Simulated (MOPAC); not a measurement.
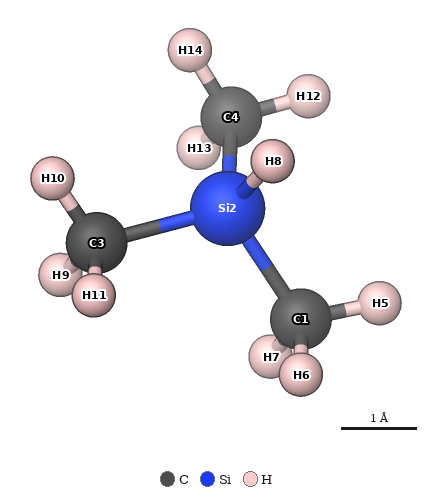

Figure 1. The input geometry (ball-and-stick view, seen at a tilt; atoms are numbered from 1 in the order of the input). Bond lengths as drawn: C–H 1.07 to 1.12 Å, C–Si 1.85 to 1.89 Å and H–Si 1.49 Å.

Geometry relaxation of C$_{3}$H$_{10}$Si (part 1 of 2)

System: C$_{3}$H$_{10}$Si, SMILES C[SiH](C)C.
Method: MNDO, closed shell (MOPAC 23.2.5).

The run did not end well. The atoms were displaced at random from an optimised geometry.

Input file (calc.mop)
```
DISP MULLIK GNORM=0.01 CYCLES=300 GRADIENTS EF MNDO AUX(PRECISION=6) T=10M THREADS=1
C3H10Si optimise
C[SiH](C)C
C     -0.956953     1.050746    -1.036414
Si    -0.342593    -0.011419     0.348726
C      1.231000     0.688617     1.077723
C     -0.042050    -1.758198    -0.301875
H     -1.904027     0.699665    -1.477013
H     -1.155474     2.093863    -0.678870
H     -0.230357     1.132387    -1.831206
H     -1.381759    -0.070116     1.416127
H      2.027888     0.704376     0.330410
H      1.604541     0.074930     1.897295
H      1.067519     1.693981     1.456592
H     -0.977591    -2.168899    -0.706992
H      0.711047    -1.765937    -1.063693
H      0.291615    -2.403723     0.526387
```

Machine: 1 thread of Intel Xeon (Emerald Rapids), 16 GiB of memory available, shared host.

Command:
```bash
mopac calc.mop
```

The program's output
```
MOPAC v23.2.5
MNDO CALCULATION RESULTS

 *  MNDO       - The MNDO Hamiltonian to be used
 *  EF         - USE EF ROUTINE FOR MINIMUM SEARCH
 *  THREADS=1  - MULTI-THREADING NOT USED
 *  CYCLES=    - DO A MAXIMUM OF 300 STEPS
 *  GNORM      - EXIT WHEN GRADIENT NORM DROPS BELOW 0.010
 *  AUX        - OUTPUT AUXILIARY INFORMATION
 *  GRADIENTS  - ALL GRADIENTS TO BE PRINTED
 *  DISP       - PRINT DISPERSION AND HYDROGEN BOND ENERGIES
 *  MULLIK     - THE MULLIKEN ANALYSIS TO BE PERFORMED
DISP MULLIK GNORM=0.01 CYCLES=300 GRADIENTS EF MNDO AUX(PRECISION=6) T=10M THREADS=1
 C3H10Si optimise
 C[SiH](C)C
   ATOM   CHEMICAL          X               Y               Z
  NUMBER   SYMBOL      (ANGSTROMS)     (ANGSTROMS)     (ANGSTROMS)

     1       C         -0.95695300  *   1.05074600  *  -1.03641400  *
     2      Si         -0.34259300  *  -0.01141900  *   0.34872600  *
     3       C          1.23100000  *   0.68861700  *   1.07772300  *
     4       C         -0.04205000  *  -1.75819800  *  -0.30187500  *
     5       H         -1.90402700  *   0.69966500  *  -1.47701300  *
     6       H         -1.15547400  *   2.09386300  *  -0.67887000  *
     7       H         -0.23035700  *   1.13238700  *  -1.83120600  *
     8       H         -1.38175900  *  -0.07011600  *   1.41612700  *
     9       H          2.02788800  *   0.70437600  *   0.33041000  *
    10       H          1.60454100  *   0.07493000  *   1.89729500  *
    11       H          1.06751900  *   1.69398100  *   1.45659200  *
    12       H         -0.97759100  *  -2.16889900  *  -0.70699200  *
    13       H          0.71104700  *  -1.76593700  *  -1.06369300  *
    14       H          0.29161500  *  -2.40372300  *   0.52638700  *

          CARTESIAN COORDINATES

    NO.       ATOM           X           Y           Z

     1         C         -0.9570      1.0507     -1.0364
     2        Si         -0.3426     -0.0114      0.3487
     3         C          1.2310      0.6886      1.0777
     4         C         -0.0421     -1.7582     -0.3019
     5         H         -1.9040      0.6997     -1.4770
     6         H         -1.1555      2.0939     -0.6789
     7         H         -0.2304      1.1324     -1.8312
     8         H         -1.3818     -0.0701      1.4161
     9         H          2.0279      0.7044      0.3304
    10         H          1.6045      0.0749      1.8973
    11         H          1.0675      1.6940      1.4566
    12         H         -0.9776     -2.1689     -0.7070
    13         H          0.7110     -1.7659     -1.0637
    14         H          0.2916     -2.4037      0.5264

           Empirical Formula: C3 H10 Si  =    14 atoms

      MOLECULAR POINT GROUP   :   C1

      RHF CALCULATION, NO. OF DOUBLY OCCUPIED LEVELS = 13

          Geometry optimization using EF

          DIAGONAL MATRIX USED AS START HESSIAN
```

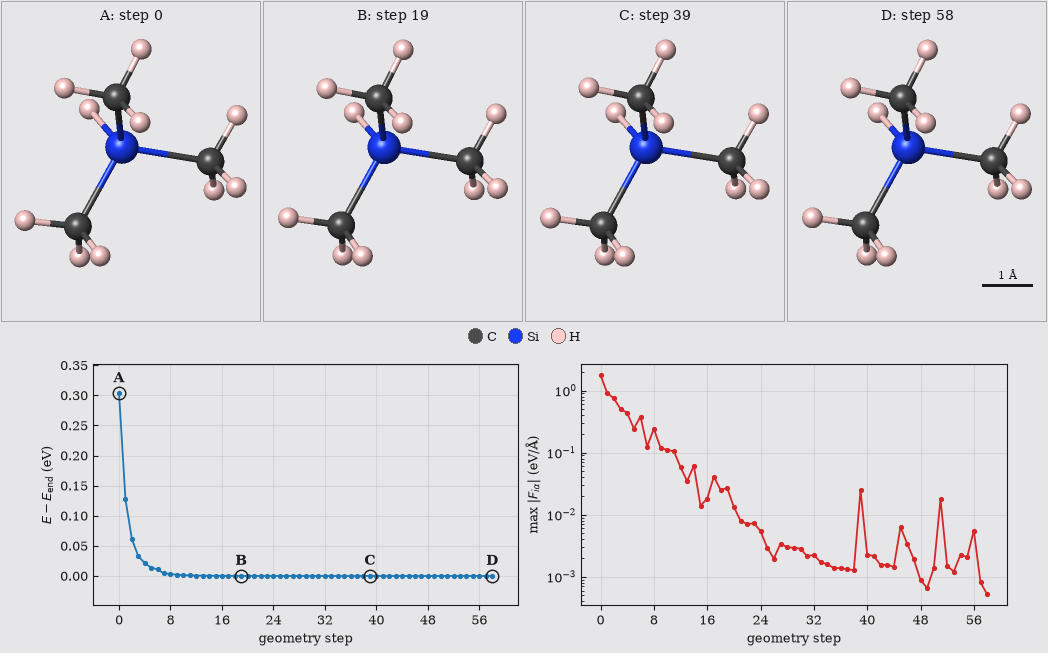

Figure 2. Frames of the relaxation (ball-and-stick view, seen at an oblique angle) above the curves, on which the letters mark them (steps are counted from 0).

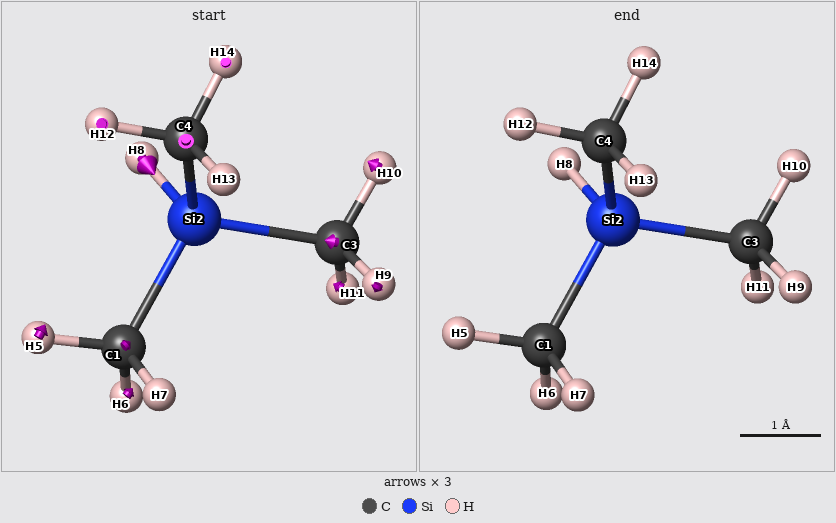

Figure 3. Before (left) and after (right) the relaxation, at one scale (ball-and-stick view, seen at an oblique angle). The pink arrows give the displacements, magnified 3 times. The relaxation stopped without meeting its thresholds, so the last structure isn't shown to be converged. The largest move after the best rigid fit is that of H8, 0.13 Å. Largest moves by element: H 0.13 Å, C 0.07 Å, Si 0.03 Å. Among the contacts that change: Si2–H8 1.491 → 1.386 Å, Si2–C4 1.888 → 1.809 Å, Si2–C3 1.870 → 1.809 Å, C1–Si2 1.850 → 1.809 Å. Among the angles that change: H9–C3–H11 109.6° → 106.9°, H12–C4–H13 109.5° → 106.9°, Si2–C4–H14 109.3° → 111.7°. The energy falls by 0.303 eV in 58 geometry steps. Largest force component: 1.8 eV/Å at the start, 0.00052 eV/Å at the end. (Atoms are counted from 1 in the order of the input.)

```
 CYCLE:     1 TIME:   0.000 TIME LEFT: 10.00M  GRAD.:   106.962 HEAT: -37.39314
 CYCLE:     2 TIME:   0.000 TIME LEFT: 10.00M  GRAD.:    60.428 HEAT: -41.45827
 CYCLE:     3 TIME:   0.000 TIME LEFT: 10.00M  GRAD.:    39.516 HEAT: -42.97921
 CYCLE:     4 TIME:   0.008 TIME LEFT: 10.00M  GRAD.:    26.922 HEAT: -43.63583
 CYCLE:     5 TIME:   0.000 TIME LEFT: 10.00M  GRAD.:    20.170 HEAT: -43.89924
 CYCLE:     6 TIME:   0.000 TIME LEFT: 10.00M  GRAD.:    15.091 HEAT: -44.06905
 CYCLE:     7 TIME:   0.000 TIME LEFT: 10.00M  GRAD.:    18.832 HEAT: -44.13972
 CYCLE:     8 TIME:   0.000 TIME LEFT: 10.00M  GRAD.:     8.585 HEAT: -44.29446
 CYCLE:     9 TIME:   0.008 TIME LEFT: 10.00M  GRAD.:     9.663 HEAT: -44.31468
 CYCLE:    10 TIME:   0.000 TIME LEFT: 10.00M  GRAD.:     7.302 HEAT: -44.34314
 CYCLE:    11 TIME:   0.000 TIME LEFT: 10.00M  GRAD.:     6.520 HEAT: -44.35552
 CYCLE:    12 TIME:   0.000 TIME LEFT: 10.00M  GRAD.:     4.124 HEAT: -44.37051
 CYCLE:    13 TIME:   0.000 TIME LEFT: 10.00M  GRAD.:     3.874 HEAT: -44.37314
 CYCLE:    14 TIME:   0.000 TIME LEFT: 10.00M  GRAD.:     2.283 HEAT: -44.37872
 CYCLE:    15 TIME:   0.008 TIME LEFT: 10.00M  GRAD.:     2.642 HEAT: -44.38016
 CYCLE:    16 TIME:   0.000 TIME LEFT: 10.00M  GRAD.:     0.868 HEAT: -44.38340
 CYCLE:    17 TIME:   0.000 TIME LEFT: 10.00M  GRAD.:     1.009 HEAT: -44.38520
 CYCLE:    18 TIME:   0.000 TIME LEFT: 10.00M  GRAD.:     1.699 HEAT: -44.38653
 CYCLE:    19 TIME:   0.000 TIME LEFT: 10.00M  GRAD.:     1.347 HEAT: -44.38792
 CYCLE:    20 TIME:   0.000 TIME LEFT: 10.00M  GRAD.:     1.408 HEAT: -44.38875
 CYCLE:    21 TIME:   0.000 TIME LEFT: 10.00M  GRAD.:     0.705 HEAT: -44.38972
 CYCLE:    22 TIME:   0.008 TIME LEFT: 10.00M  GRAD.:     0.480 HEAT: -44.38997
 CYCLE:    23 TIME:   0.000 TIME LEFT: 10.00M  GRAD.:     0.396 HEAT: -44.39024
 CYCLE:    24 TIME:   0.000 TIME LEFT: 10.00M  GRAD.:     0.387 HEAT: -44.39059
 CYCLE:    25 TIME:   0.000 TIME LEFT: 10.00M  GRAD.:     0.275 HEAT: -44.39074
 CYCLE:    26 TIME:   0.000 TIME LEFT: 10.00M  GRAD.:     0.166 HEAT: -44.39083
 CYCLE:    27 TIME:   0.000 TIME LEFT: 10.00M  GRAD.:     0.122 HEAT: -44.39087
 CYCLE:    28 TIME:   0.000 TIME LEFT: 10.00M  GRAD.:     0.132 HEAT: -44.39089
 CYCLE:    29 TIME:   0.008 TIME LEFT: 10.00M  GRAD.:     0.107 HEAT: -44.39090
 CYCLE:    30 TIME:   0.000 TIME LEFT: 10.00M  GRAD.:     0.154 HEAT: -44.39091
 CYCLE:    31 TIME:   0.000 TIME LEFT: 10.00M  GRAD.:     0.135 HEAT: -44.39092
 CYCLE:    32 TIME:   0.000 TIME LEFT: 10.00M  GRAD.:     0.109 HEAT: -44.39096
 CYCLE:    33 TIME:   0.000 TIME LEFT: 10.00M  GRAD.:     0.115 HEAT: -44.39097
 CYCLE:    34 TIME:   0.000 TIME LEFT: 10.00M  GRAD.:     0.101 HEAT: -44.39097
 CYCLE:    35 TIME:   0.000 TIME LEFT: 10.00M  GRAD.:     0.086 HEAT: -44.39099
 CYCLE:    36 TIME:   0.008 TIME LEFT: 10.00M  GRAD.:     0.092 HEAT: -44.39105
 CYCLE:    37 TIME:   0.000 TIME LEFT: 10.00M  GRAD.:     0.089 HEAT: -44.39105
 CYCLE:    38 TIME:   0.000 TIME LEFT: 10.00M  GRAD.:     0.087 HEAT: -44.39107
 CYCLE:    39 TIME:   0.000 TIME LEFT: 10.00M  GRAD.:     0.086 HEAT: -44.39108
 CYCLE:    40 TIME:   0.000 TIME LEFT: 10.00M  GRAD.:     1.377 HEAT: -44.38537
 CYCLE:    41 TIME:   0.008 TIME LEFT: 10.00M  GRAD.:     0.133 HEAT: -44.39106
 CYCLE:    42 TIME:   0.000 TIME LEFT: 10.00M  GRAD.:     0.129 HEAT: -44.39106
 CYCLE:    43 TIME:   0.000 TIME LEFT: 10.00M  GRAD.:     0.103 HEAT: -44.39108
 CYCLE:    44 TIME:   0.000 TIME LEFT: 10.00M  GRAD.:     0.096 HEAT: -44.39106
 CYCLE:    45 TIME:   0.000 TIME LEFT: 10.00M  GRAD.:     0.086 HEAT: -44.39108
 CYCLE:    46 TIME:   0.000 TIME LEFT: 10.00M  GRAD.:     0.314 HEAT: -44.39094
 CYCLE:    47 TIME:   0.000 TIME LEFT: 10.00M  GRAD.:     0.136 HEAT: -44.39108
 CYCLE:    48 TIME:   0.008 TIME LEFT: 10.00M  GRAD.:     0.072 HEAT: -44.39110
 CYCLE:    49 TIME:   0.000 TIME LEFT: 10.00M  GRAD.:     0.049 HEAT: -44.39109
 CYCLE:    50 TIME:   0.000 TIME LEFT: 10.00M  GRAD.:     0.039 HEAT: -44.39110
 NUMERICAL PROBLEMS IN BRACKETING LAMBDA  -393.31158793019426       -1000000.0000000000       -393.31158793058756        999999.99999999884        384.26113623744317
  GOING FOR FIXED STEP SIZE....
 CYCLE:    51 TIME:   0.000 TIME LEFT: 10.00M  GRAD.:     0.097 HEAT: -44.39110
 CYCLE:    52 TIME:   0.000 TIME LEFT: 10.00M  GRAD.:     0.940 HEAT: -44.38845
 CYCLE:    53 TIME:   0.000 TIME LEFT: 10.00M  GRAD.:     0.081 HEAT: -44.39110
 CYCLE:    54 TIME:   0.000 TIME LEFT: 10.00M  GRAD.:     0.066 HEAT: -44.39110
 CYCLE:    55 TIME:   0.008 TIME LEFT: 10.00M  GRAD.:     0.127 HEAT: -44.39093
 CYCLE:    56 TIME:   0.000 TIME LEFT: 10.00M  GRAD.:     0.096 HEAT: -44.39092
 CYCLE:    57 TIME:   0.000 TIME LEFT: 10.00M  GRAD.:     0.335 HEAT: -44.39092
 CYCLE:    58 TIME:   0.000 TIME LEFT: 10.00M  GRAD.:     0.048 HEAT: -44.39099
 CYCLE:    59 TIME:   0.000 TIME LEFT: 10.00M  GRAD.:     0.033 HEAT: -44.39096

 HEAT OF FORMATION IS ESSENTIALLY STATIONARY

 -------------------------------------------------------------------------------
 DISP MULLIK GNORM=0.01 CYCLES=300 GRADIENTS EF MNDO AUX(PRECISION=6) T=10M THREADS=1
 C3H10Si optimise
 C[SiH](C)C

     GEOMETRY OPTIMISED USING EIGENVECTOR FOLLOWING (EF).
     SCF FIELD WAS ACHIEVED

                              MNDO CALCULATION

          FINAL HEAT OF FORMATION =        -44.39096 KCAL/MOL =    -185.73180 KJ/MOL

          TOTAL ENERGY            =     -14178.87585 KCAL/MOL = ELECTRONIC ENERGY + CORE-CORE REPULSION
          ENERGY OF ATOMS         =      14134.48489 KCAL/MOL
                              SUM =        -44.39096 KCAL/MOL
          DISPERSION ENERGY       =          0.00000 KCAL/MOL
                              SUM =        -44.39096 KCAL/MOL = FINAL HEAT OF FORMATION

          TOTAL ENERGY            =       -614.85425 EV
          ELECTRONIC ENERGY       =      -2280.11859 EV
          CORE-CORE REPULSION     =       1665.26434 EV
          COSMO AREA              =        126.61 SQUARE ANGSTROMS
          COSMO VOLUME            =        118.64 CUBIC ANGSTROMS

          GRADIENT NORM           =          0.03275          =       0.00875 PER ATOM
          IONIZATION POTENTIAL    =         11.399926 EV
          HOMO LUMO ENERGIES (EV) =        -11.400  2.180
          NO. OF FILLED LEVELS    =         13
          MOLECULAR WEIGHT        =         74.1975         POINT GROUP:  C3v

          MOLECULAR DIMENSIONS (Angstroms)

            Atom       Atom       Distance
            H    14    H     6     4.81774
            H     5    H    11     4.17289
            H     8    H     9     3.05321

          SCF CALCULATIONS        =         68

          WALL-CLOCK TIME         =      0.078 SECONDS
          COMPUTATION TIME        =      0.079 SECONDS

       FINAL  POINT  AND  DERIVATIVES
```
